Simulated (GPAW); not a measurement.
Two runs on K3LiCl4 (ordered alloy, started on the rocksalt lattice) (Pm-3m).

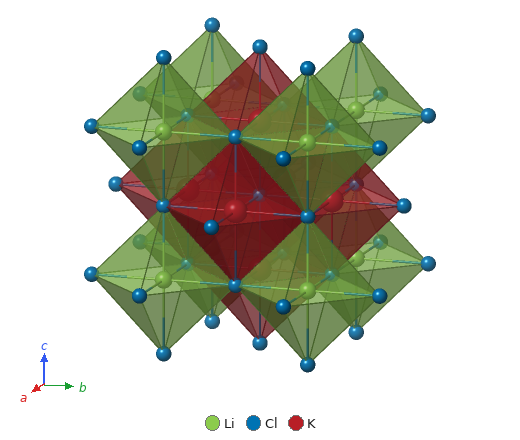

The structure (lithium green, chlorine blue, potassium red). Some periodic images of atoms are drawn too.

The structure was built from a prototype and need not be the compound's stable phase.

It takes space group Pm-3m (No. 221, cubic). Conventional cell: a = 6.182 Å, b = 6.182 Å, c = 6.182 Å, α = 90.00°, β = 90.00°, γ = 90.00°. Nearest to Li lie 6 Cl at 3.09 Å. Nearest to Cl lie 6 K at 3.09 Å. Nearest to K lie 6 Cl at 3.09 Å. Nearest to Cl lie 4 K at 3.09 Å and 2 Li at 3.09 Å. Farther neighbours and most contacts between anions are not listed.

```cif
data_structure
_symmetry_space_group_name_H-M 'P 1'
_symmetry_Int_Tables_number 1
_cell_length_a 6.1821
_cell_length_b 6.1821
_cell_length_c 6.1821
_cell_angle_alpha 90.000
_cell_angle_beta 90.000
_cell_angle_gamma 90.000
_cell_volume 236.27
loop_
_atom_site_label
_atom_site_type_symbol
_atom_site_fract_x
_atom_site_fract_y
_atom_site_fract_z
_atom_site_occupancy
Li1 Li 0.00000 0.00000 0.00000 1
Cl2 Cl 0.50000 0.50000 0.50000 1
K3 K 0.50000 0.50000 0.00000 1
Cl4 Cl 0.00000 0.00000 0.50000 1
K5 K 0.50000 0.00000 0.50000 1
Cl6 Cl 0.00000 0.50000 0.00000 1
K7 K 0.00000 0.50000 0.50000 1
Cl8 Cl 0.50000 0.00000 0.00000 1
```

The structure was relaxed with PBE. The structure type comes from a generator and need not be one that this composition takes. The runs that relaxed it are not among those shown.

The first (GPAW, G0W0 on PBE, PAW, 2×2×2 mesh, 249 bands, screening to 60 eV, Godby-Needs plasmon pole) moved the gap on the mesh from 4.70 eV to 7.20 eV.

Question: What gap does the second give (GPAW, one-shot HSE06 on PBE, PAW, 2×2×2 mesh, static)?

5.95 eV, that is −1.25 eV from the first. A hybrid holds a fixed share of exchange, and no screening is computed.

The 2×2×2 mesh is coarse for this cell, which bears on the long-range parts of exchange and screening.

Measured cost of this study's runs, whether or not they are used above (GPAW, K3LiCl4, 8 atoms, cutoff 600 eV), all on 4 MPI ranks of Arm Neoverse V1, shared host:

| run | level | k-mesh | bands | screening cutoff | frequencies | wall time |
| --- | --- | --- | --- | --- | --- | --- |
| SCF | PBE | 4×4×4 | – | – | – | 61 s |
| states at fixed density | PBE | 2×2×2 | 546 | – | – | 6 min |
| G0W0 | PBE | 2×2×2 | 249 | 60 eV | plasmon pole | 48 s |
| hybrid levels | HSE06 on PBE | 2×2×2 | – | – | – | 4.2 s |

Each time is that of one step. Some steps read the files of earlier runs, which need not all be listed here.

[Paths, hosts, dates, memory and timing lines, banners, echoed tables and standing remarks are left out of the program output.]

[Logs are printed without paths, hosts, clocks, repeated set-up lines and the standing remarks that a program may print on its own settings, such as how far it seeks lower states.]

[Runs of the session that timed out or met a known fault of the program may be left out.]

[Hosts, paths, dates, database ids (printed as entryN), source tags and the programs' standing remarks are cut or masked in the printed files.]
